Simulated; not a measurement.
# States layer by layer in F/Pb(111)

The density of states of F/Pb(111), projected onto the atoms of each layer (PBE-D3(BJ), 5 × 5 k-points in the plane). Symbols along the top name the layers, the dashed line is the Fermi level. The brightest or darkest 1 % of values share one colour.

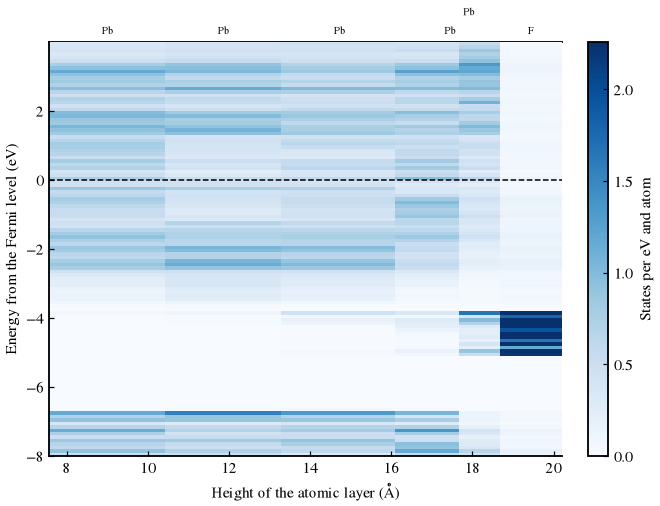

The filled F states in this window gather around −4.2 eV: 78 % of them lie within 0.75 eV of it. Within 1 eV of the Fermi level the Pb layers at 9.0 and 17.4 Å have the most states, 0.64 per eV and atom, and the F layer at 19.4 Å the fewest, 0.09. There is one F atom to 21.2 Å² of surface. F sits on the upper face alone, in hcp hollows; whether it would rather sit elsewhere isn't told here. The lower face is bare. Spin–orbit coupling is left out.

Values given without a source come from calculations.

Measured cost: 15 min on 4 threads of Arm Neoverse V1, shared host (relaxation of atoms and DOS, PBE-D3(BJ), Pb8F, 18 atoms, k-mesh 5×5×1, cutoff 420 eV).
